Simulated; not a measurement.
**Run report: ZrN2H5ClO, molecular dynamics (part 4 of 4)**

The same run, continued: ZrN2H5ClO; RKS LDA/def2-SVP. It belongs to a series of runs on one base structure; here: dynamics from the start.

Geometry of the input (Å):
```
Zr -0.1436  -0.0423  -0.0796
O  -0.3697  -0.0438  1.8195
H  -0.1854  0.0981  2.7600
N  1.8135  -0.0463  -0.5861
H  2.3352  -0.7852  -1.0733
H  2.4681  0.7145  -0.3564
Cl -1.1364  1.8544  -1.1068
N  -0.8897  -1.7672  -0.8016
H  -1.2413  -2.5699  -0.2637
H  -1.1178  -1.9130  -1.7957
```

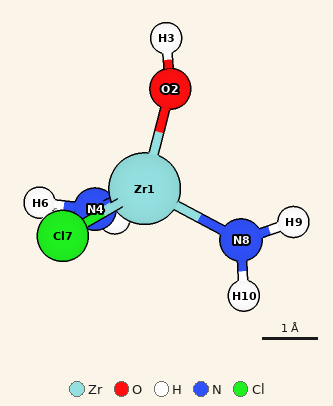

The geometry at step 230 of the log (ball-and-stick view, seen at a tilt; atoms are numbered from 1 in the order of the input).

Trajectory as extended XYZ, continued:
```
10
Properties=species:S:1:pos:R:3:forces:R:3 step=153 time_fs=38.2 energy=-18826.96925 temperature=62.9
Zr   -0.1609   -0.0406   -0.0612    0.4431   0.2552  -0.3945
O    -0.5016   -0.0883    1.8187   -0.1418  -0.0104  -0.2491
H    -0.2806    0.0654    2.7423    0.0891   0.0455   0.4199
N     1.8276    0.0826   -0.5081   -1.0929  -0.0856   0.2598
H     2.4257   -0.6997   -0.7604    0.4105  -0.2003  -0.1384
H     2.3203    0.9758   -0.5474    0.3221   0.1653  -0.0172
Cl   -1.0914    1.8364   -1.1918   -0.0139  -0.0958   0.1053
N    -0.8099   -1.8053   -0.7781   -0.0293   0.1387   0.2594
H    -1.3280   -2.4872   -0.2074    0.0490  -0.0867  -0.1201
H    -0.9148   -2.0174   -1.7758   -0.0357  -0.1258  -0.1252
10
Properties=species:S:1:pos:R:3:forces:R:3 step=160 time_fs=40.0 energy=-18826.97159 temperature=64.4
Zr   -0.1617   -0.0397   -0.0608    0.4304   0.2113  -0.3869
O    -0.5100   -0.0892    1.8175   -0.0724   0.0387   0.0159
H    -0.2818    0.0653    2.7444    0.0262   0.0027   0.1706
N     1.8262    0.0872   -0.5064   -0.8179  -0.5237   0.1542
H     2.4385   -0.7043   -0.7436    0.1108   0.2174  -0.0158
H     2.3119    0.9833   -0.5446    0.3648   0.1901  -0.0293
Cl   -1.0887    1.8339   -1.1938   -0.0320  -0.0608   0.0848
N    -0.8092   -1.8063   -0.7739    0.1153   0.2723  -0.2489
H    -1.3186   -2.4918   -0.2132   -0.1143  -0.2937   0.0506
H    -0.8971   -2.0217   -1.7808   -0.0109  -0.0542   0.2048
10
Properties=species:S:1:pos:R:3:forces:R:3 step=167 time_fs=41.8 energy=-18826.96882 temperature=61.0
Zr   -0.1624   -0.0387   -0.0606    0.3825   0.1647  -0.3623
O    -0.5186   -0.0899    1.8163    0.0131   0.0938   0.3196
H    -0.2821    0.0636    2.7477   -0.0508  -0.0463  -0.1239
N     1.8231    0.0910   -0.5043   -0.3738  -0.7008   0.0505
H     2.4527   -0.7070   -0.7261   -0.1860   0.5881   0.0813
H     2.3083    0.9931   -0.5420    0.2672   0.0011  -0.0251
Cl   -1.0862    1.8314   -1.1955   -0.0501  -0.0254   0.0634
N    -0.8083   -1.8071   -0.7703    0.1845   0.3075  -0.5495
H    -1.3100   -2.5009   -0.2188   -0.1864  -0.3810   0.1331
H    -0.8806   -2.0256   -1.7833   -0.0003  -0.0018   0.4130
10
Properties=species:S:1:pos:R:3:forces:R:3 step=174 time_fs=43.5 energy=-18826.97161 temperature=63.7
Zr   -0.1630   -0.0379   -0.0606    0.3161   0.1274  -0.3079
O    -0.5268   -0.0905    1.8157    0.0681   0.1216   0.4569
H    -0.2829    0.0591    2.7491   -0.0937  -0.0680  -0.2699
N     1.8192    0.0932   -0.5022   -0.0054  -0.4620   0.0145
H     2.4644   -0.7014   -0.7074   -0.2910   0.6685   0.0945
H     2.3082    1.0039   -0.5389    0.0700  -0.3150  -0.0086
Cl   -1.0837    1.8290   -1.1970   -0.0681   0.0100   0.0410
N    -0.8070   -1.8071   -0.7679    0.0957   0.1369  -0.4319
H    -1.3039   -2.5161   -0.2233   -0.0871  -0.2245   0.0461
H    -0.8638   -2.0297   -1.7801   -0.0046   0.0053   0.3655
10
Properties=species:S:1:pos:R:3:forces:R:3 step=181 time_fs=45.2 energy=-18826.97917 temperature=70.7
Zr   -0.1636   -0.0371   -0.0608    0.2405   0.0963  -0.2233
O    -0.5347   -0.0909    1.8159    0.0749   0.1161   0.3604
H    -0.2848    0.0537    2.7471   -0.0832  -0.0557  -0.2049
N     1.8153    0.0945   -0.5004    0.1241   0.0177   0.0517
H     2.4725   -0.6857   -0.6873   -0.1631   0.4188   0.0316
H     2.3097    1.0110   -0.5351   -0.1177  -0.5441   0.0095
Cl   -1.0813    1.8266   -1.1984   -0.0853   0.0440   0.0184
N    -0.8057   -1.8066   -0.7661   -0.0717  -0.1247   0.0022
H    -1.2999   -2.5350   -0.2283    0.0953   0.0677  -0.1154
H    -0.8464   -2.0328   -1.7713   -0.0137  -0.0361   0.0698
10
Properties=species:S:1:pos:R:3:forces:R:3 step=188 time_fs=47.0 energy=-18826.98054 temperature=72.3
Zr   -0.1643   -0.0363   -0.0610    0.1615   0.0553  -0.1274
O    -0.5422   -0.0910    1.8166    0.0364   0.0867   0.0734
H    -0.2876    0.0488    2.7421   -0.0244  -0.0182   0.0369
N     1.8116    0.0956   -0.4985    0.0150   0.4209   0.1213
H     2.4788   -0.6648   -0.6669    0.0929  -0.0003  -0.0559
H     2.3097    1.0115   -0.5315   -0.1974  -0.5257   0.0202
Cl   -1.0790    1.8240   -1.1998   -0.1020   0.0777  -0.0042
N    -0.8048   -1.8063   -0.7643   -0.1959  -0.3051   0.4591
H    -1.2954   -2.5534   -0.2360    0.2253   0.3004  -0.2062
H    -0.8290   -2.0361   -1.7603   -0.0112  -0.0916  -0.3172
10
Properties=species:S:1:pos:R:3:forces:R:3 step=195 time_fs=48.8 energy=-18826.97763 temperature=71.0
Zr   -0.1648   -0.0353   -0.0611    0.0701  -0.0096  -0.0390
O    -0.5495   -0.0911    1.8174   -0.0065   0.0596  -0.2247
H    -0.2912    0.0443    2.7374    0.0395   0.0181   0.2870
N     1.8077    0.0976   -0.4965   -0.1938   0.5082   0.1777
H     2.4866   -0.6436   -0.6459    0.3143  -0.3831  -0.1191
H     2.3072    1.0050   -0.5270   -0.1377  -0.2239   0.0193
Cl   -1.0769    1.8215   -1.2012   -0.1183   0.1113  -0.0266
N    -0.8044   -1.8070   -0.7615   -0.1978  -0.3321   0.5390
H    -1.2889   -2.5674   -0.2464    0.2243   0.3396  -0.1585
H    -0.8118   -2.0411   -1.7540    0.0059  -0.0881  -0.4551
10
Properties=species:S:1:pos:R:3:forces:R:3 step=202 time_fs=50.5 energy=-18826.97636 temperature=66.5
Zr   -0.1653   -0.0342   -0.0613   -0.0257  -0.0826   0.0396
O    -0.5566   -0.0909    1.8177   -0.0016   0.0612  -0.3234
H    -0.2940    0.0399    2.7360    0.0529   0.0256   0.3451
N     1.8035    0.1005   -0.4943   -0.2174   0.1176   0.1708
H     2.4989   -0.6290   -0.6270    0.2574  -0.4493  -0.1125
H     2.3029    0.9955   -0.5219    0.0228   0.2432   0.0098
Cl   -1.0747    1.8191   -1.2026   -0.1352   0.1460  -0.0494
N    -0.8045   -1.8082   -0.7575   -0.0692  -0.2272   0.1484
H    -1.2805   -2.5762   -0.2593    0.0927   0.1670   0.0189
H    -0.7947   -2.0472   -1.7544    0.0234  -0.0015  -0.2472
10
Properties=species:S:1:pos:R:3:forces:R:3 step=209 time_fs=52.2 energy=-18826.96910 temperature=59.7
Zr   -0.1657   -0.0329   -0.0615   -0.1271  -0.1742   0.1021
O    -0.5634   -0.0907    1.8174    0.0799   0.1021  -0.1189
H    -0.2958    0.0365    2.7396   -0.0149  -0.0067   0.1128
N     1.7991    0.1038   -0.4919    0.0380  -0.4484   0.1209
H     2.5146   -0.6209   -0.6092   -0.0431  -0.2416  -0.0649
H     2.2988    0.9893   -0.5163    0.1561   0.6142  -0.0002
Cl   -1.0726    1.8169   -1.2039   -0.1537   0.1838  -0.0738
N    -0.8046   -1.8103   -0.7535    0.1295  -0.0380  -0.4145
H    -1.2714   -2.5827   -0.2722   -0.0900  -0.1033   0.2323
H    -0.7779   -2.0527   -1.7586    0.0251   0.1120   0.1041
10
Properties=species:S:1:pos:R:3:forces:R:3 step=216 time_fs=54.0 energy=-18826.95690 temperature=50.2
Zr   -0.1662   -0.0318   -0.0616   -0.2204  -0.2646   0.1571
O    -0.5700   -0.0905    1.8170    0.1774   0.1480   0.1539
H    -0.2973    0.0333    2.7447   -0.1014  -0.0451  -0.1815
N     1.7949    0.1061   -0.4893    0.4855  -0.6734   0.0722
H     2.5291   -0.6162   -0.5924   -0.3563   0.0090  -0.0258
H     2.2967    0.9920   -0.5120    0.1047   0.5994  -0.0028
Cl   -1.0704    1.8147   -1.2052   -0.1719   0.2213  -0.0979
N    -0.8042   -1.8126   -0.7504    0.2658   0.0758  -0.7900
H    -1.2637   -2.5907   -0.2824   -0.1984  -0.2638   0.3570
H    -0.7608   -2.0572   -1.7615    0.0149   0.1934   0.3579
10
Properties=species:S:1:pos:R:3:forces:R:3 step=223 time_fs=55.8 energy=-18826.95240 temperature=47.2
Zr   -0.1667   -0.0307   -0.0616   -0.2972  -0.3549   0.2159
O    -0.5762   -0.0902    1.8172    0.2181   0.1636   0.2179
H    -0.3012    0.0284    2.7469   -0.1302  -0.0541  -0.2753
N     1.7916    0.1072   -0.4866    0.9181  -0.4428   0.0496
H     2.5390   -0.6111   -0.5761   -0.5135   0.1383  -0.0155
H     2.2959    1.0030   -0.5084   -0.1095   0.2453   0.0005
Cl   -1.0684    1.8125   -1.2065   -0.1887   0.2561  -0.1209
N    -0.8035   -1.8150   -0.7486    0.2371   0.0010  -0.7203
H    -1.2601   -2.6026   -0.2868   -0.1384  -0.1458   0.2973
H    -0.7444   -2.0591   -1.7590    0.0041   0.1934   0.3508
10
Properties=species:S:1:pos:R:3:forces:R:3 step=230 time_fs=57.5 energy=-18826.95219 temperature=47.1
Zr   -0.1674   -0.0297   -0.0613   -0.3505  -0.4478   0.2644
O    -0.5819   -0.0900    1.8179    0.1863   0.1477   0.0262
H    -0.3071    0.0234    2.7448   -0.0856  -0.0322  -0.1161
N     1.7900    0.1076   -0.4839    1.1152  -0.0052   0.0600
H     2.5421   -0.6054   -0.5605   -0.4709   0.1162  -0.0297
H     2.2929    1.0173   -0.5039   -0.3202  -0.1680   0.0018
Cl   -1.0664    1.8105   -1.2081   -0.2020   0.2847  -0.1399
N    -0.8023   -1.8180   -0.7483    0.0971  -0.1597  -0.2753
H    -1.2584   -2.6173   -0.2872    0.0264   0.1520   0.1192
H    -0.7281   -2.0574   -1.7519    0.0042   0.1124   0.0893
10
Properties=species:S:1:pos:R:3:forces:R:3 step=237 time_fs=59.2 energy=-18826.94882 temperature=44.0
Zr   -0.1681   -0.0289   -0.0609   -0.3625  -0.5363   0.2824
O    -0.5873   -0.0896    1.8181    0.1365   0.1261  -0.1993
H    -0.3135    0.0185    2.7415   -0.0272  -0.0062   0.0922
N     1.7905    0.1084   -0.4809    0.9459   0.4060   0.1025
H     2.5397   -0.5980   -0.5452   -0.2324  -0.0660  -0.0592
H     2.2855    1.0292   -0.4980   -0.4008  -0.3969  -0.0050
Cl   -1.0645    1.8086   -1.2099   -0.2127   0.3082  -0.1554
N    -0.8007   -1.8212   -0.7487   -0.0301  -0.2467   0.2436
H    -1.2567   -2.6296   -0.2854    0.1695   0.4108  -0.0494
H    -0.7120   -2.0543   -1.7437    0.0138   0.0010  -0.2523
10
Properties=species:S:1:pos:R:3:forces:R:3 step=244 time_fs=61.0 energy=-18826.94776 temperature=43.8
Zr   -0.1690   -0.0283   -0.0605   -0.3376  -0.6176   0.2698
O    -0.5921   -0.0891    1.8176    0.0982   0.1107  -0.3517
H    -0.3212    0.0138    2.7393    0.0143   0.0116   0.2417
N     1.7929    0.1102   -0.4778    0.4795   0.5906   0.1561
H     2.5335   -0.5921   -0.5305    0.0904  -0.3018  -0.0865
H     2.2727    1.0359   -0.4928   -0.3036  -0.3458  -0.0189
Cl   -1.0627    1.8071   -1.2119   -0.2197   0.3246  -0.1663
N    -0.7994   -1.8251   -0.7486   -0.0391  -0.1648   0.5067
H    -1.2536   -2.6361   -0.2838    0.2027   0.4694  -0.1170
H    -0.6956   -2.0521   -1.7389    0.0149  -0.0770  -0.4339
10
Properties=species:S:1:pos:R:3:forces:R:3 step=251 time_fs=62.8 energy=-18826.95178 temperature=47.4
Zr   -0.1698   -0.0280   -0.0600   -0.2915  -0.6872   0.2336
O    -0.5965   -0.0884    1.8164    0.1120   0.1155  -0.2842
H    -0.3293    0.0090    2.7408   -0.0024   0.0072   0.1868
N     1.7962    0.1133   -0.4740   -0.0534   0.3963   0.2001
H     2.5276   -0.5905   -0.5164    0.3129  -0.4291  -0.0984
H     2.2562    1.0373   -0.4876   -0.0539  -0.0233  -0.0370
Cl   -1.0608    1.8057   -1.2140   -0.2243   0.3355  -0.1736
N    -0.7981   -1.8296   -0.7475    0.1004   0.0690   0.3524
H    -1.2486   -2.6365   -0.2836    0.1129   0.3013  -0.0624
H    -0.6794   -2.0517   -1.7397   -0.0127  -0.0853  -0.3173
10
Properties=species:S:1:pos:R:3:forces:R:3 step=258 time_fs=64.5 energy=-18826.95098 temperature=46.0
Zr   -0.1709   -0.0280   -0.0594   -0.2402  -0.7396   0.1746
O    -0.6007   -0.0875    1.8144    0.1733   0.1371   0.0008
H    -0.3362    0.0052    2.7454   -0.0729  -0.0157  -0.0653
N     1.7993    0.1173   -0.4697   -0.4047  -0.1320   0.2252
H     2.5249   -0.5944   -0.5034    0.3070  -0.3283  -0.0937
H     2.2392    1.0371   -0.4836    0.2464   0.4068  -0.0549
Cl   -1.0592    1.8046   -1.2164   -0.2261   0.3399  -0.1768
N    -0.7963   -1.8343   -0.7454    0.3360   0.3594  -0.1287
H    -1.2425   -2.6338   -0.2835   -0.0436   0.0076   0.0601
H    -0.6643   -2.0531   -1.7457   -0.0752  -0.0352   0.0586
10
Properties=species:S:1:pos:R:3:forces:R:3 step=265 time_fs=66.2 energy=-18826.94402 temperature=42.6
Zr   -0.1721   -0.0282   -0.0589   -0.1903  -0.7608   0.1208
O    -0.6045   -0.0863    1.8125    0.2110   0.1467   0.2229
H    -0.3438    0.0011    2.7491   -0.1222  -0.0290  -0.2524
N     1.8015    0.1210   -0.4646   -0.3985  -0.6068   0.2310
H     2.5264   -0.6029   -0.4915    0.0928  -0.0122  -0.0812
H     2.2263    1.0422   -0.4794    0.4085   0.5663  -0.0655
Cl   -1.0577    1.8040   -1.2190   -0.2260   0.3386  -0.1769
N    -0.7939   -1.8383   -0.7436    0.5339   0.6101  -0.5085
H    -1.2374   -2.6301   -0.2815   -0.1767  -0.2468   0.1605
H    -0.6510   -2.0545   -1.7503   -0.1324  -0.0063   0.3493
10
Properties=species:S:1:pos:R:3:forces:R:3 step=272 time_fs=68.0 energy=-18826.94258 temperature=42.1
Zr   -0.1735   -0.0286   -0.0583   -0.1422  -0.7547   0.0880
O    -0.6080   -0.0850    1.8114    0.1828   0.1302   0.1968
H    -0.3535   -0.0046    2.7492   -0.1051  -0.0182  -0.2027
N     1.8028    0.1238   -0.4585   -0.1669  -0.7175   0.2247
H     2.5299   -0.6114   -0.4803   -0.1469   0.3308  -0.0713
H     2.2179    1.0546   -0.4751    0.3785   0.3322  -0.0651
Cl   -1.0565    1.8034   -1.2217   -0.2249   0.3343  -0.1757
N    -0.7905   -1.8411   -0.7431    0.5613   0.6694  -0.5100
H    -1.2350   -2.6294   -0.2773   -0.1857  -0.2767   0.1428
H    -0.6402   -2.0557   -1.7494   -0.1511  -0.0300   0.3726
10
Properties=species:S:1:pos:R:3:forces:R:3 step=279 time_fs=69.8 energy=-18826.94570 temperature=45.2
Zr   -0.1750   -0.0294   -0.0576   -0.0968  -0.7069   0.0677
O    -0.6112   -0.0832    1.8107    0.1011   0.0946  -0.0423
H    -0.3656   -0.0115    2.7460   -0.0344   0.0089   0.0546
N     1.8036    0.1252   -0.4517    0.0611  -0.3625   0.2104
H     2.5320   -0.6142   -0.4706   -0.2256   0.4840  -0.0683
H     2.2147    1.0713   -0.4719    0.1995  -0.1823  -0.0529
Cl   -1.0554    1.8031   -1.2244   -0.2202   0.3219  -0.1700
N    -0.7863   -1.8424   -0.7440    0.4062   0.5007  -0.1657
H    -1.2355   -2.6322   -0.2714   -0.0600  -0.0654  -0.0045
H    -0.6316   -2.0572   -1.7440   -0.1309  -0.0928   0.1710
10
Properties=species:S:1:pos:R:3:forces:R:3 step=286 time_fs=71.5 energy=-18826.94295 temperature=46.2
Zr   -0.1764   -0.0304   -0.0571   -0.0478  -0.6276   0.0548
O    -0.6144   -0.0812    1.8099    0.0216   0.0613  -0.2853
H    -0.3789   -0.0182    2.7430    0.0328   0.0320   0.3142
N     1.8043    0.1257   -0.4444    0.0925   0.2036   0.1959
H     2.5308   -0.6100   -0.4615   -0.0934   0.3849  -0.0715
H     2.2149    1.0858   -0.4683    0.0102  -0.6585  -0.0357
Cl   -1.0545    1.8030   -1.2273   -0.2136   0.3044  -0.1616
N    -0.7811   -1.8426   -0.7453    0.1622   0.2331   0.3380
H    -1.2379   -2.6360   -0.2658    0.1172   0.2365  -0.1896
H    -0.6252   -2.0605   -1.7360   -0.0817  -0.1695  -0.1592
10
Properties=species:S:1:pos:R:3:forces:R:3 step=293 time_fs=73.2 energy=-18826.94158 temperature=47.3
Zr   -0.1781   -0.0316   -0.0566    0.0075  -0.5244   0.0420
O    -0.6179   -0.0786    1.8089   -0.0082   0.0421  -0.3326
H    -0.3917   -0.0241    2.7436    0.0486   0.0395   0.3760
N     1.8051    0.1270   -0.4368   -0.1240   0.6002   0.1887
H     2.5276   -0.6002   -0.4538    0.1663   0.1189  -0.0767
H     2.2149    1.0917   -0.4650   -0.0603  -0.7983  -0.0239
Cl   -1.0537    1.8033   -1.2307   -0.2039   0.2790  -0.1487
N    -0.7754   -1.8425   -0.7459    0.0078   0.0843   0.6556
H    -1.2388   -2.6359   -0.2628    0.2020   0.3761  -0.2652
H    -0.6202   -2.0661   -1.7291   -0.0358  -0.2174  -0.4151
10
Properties=species:S:1:pos:R:3:forces:R:3 step=300 time_fs=75.0 energy=-18826.95334 temperature=54.7
Zr   -0.1797   -0.0330   -0.0561    0.0657  -0.4024   0.0257
O    -0.6214   -0.0756    1.8078    0.0275   0.0375  -0.0857
H    -0.4038   -0.0289    2.7494   -0.0026   0.0318   0.1422
N     1.8059    0.1293   -0.4289   -0.4560   0.6133   0.1905
H     2.5261   -0.5886   -0.4480    0.3990  -0.1599  -0.0805
H     2.2145    1.0868   -0.4618    0.0123  -0.5394  -0.0236
Cl   -1.0530    1.8040   -1.2341   -0.1907   0.2447  -0.1305
N    -0.7697   -1.8425   -0.7448    0.0393   0.0780   0.4721
H    -1.2372   -2.6303   -0.2638    0.1410   0.2681  -0.1800
H    -0.6165   -2.0750   -1.7285   -0.0354  -0.1716  -0.3303
```

Results in brief:

| quantity | value |
| --- | --- |
| outcome | finished |
| mean temperature over the second half | 54 K |
| trajectory | 300 steps, 75 fs |
| ensemble | nvt_langevin |
| temperature in the input | 100.0 K |
| time step | 0.25 fs |
| potential energy (last step) | −18826.9534 eV |
| mean-field energy (last step) | −18826.9534 eV |
| largest force (length of the vector) (last step) | 0.788 eV/Å |
| hardware | 2 threads of Arm Neoverse N1, 98 GiB of memory available, shared host |
| wall time | 13 min (CPU time 25 min) |
| peak memory | 0.17 GiB |

Notes:

So short a trajectory is not equilibrated. The logged temperature at the start can lie below the typed one, since it is counted over all degrees of freedom. The mean temperature stays far from the 100 K of the thermostat over the second half: the run isn't equilibrated.
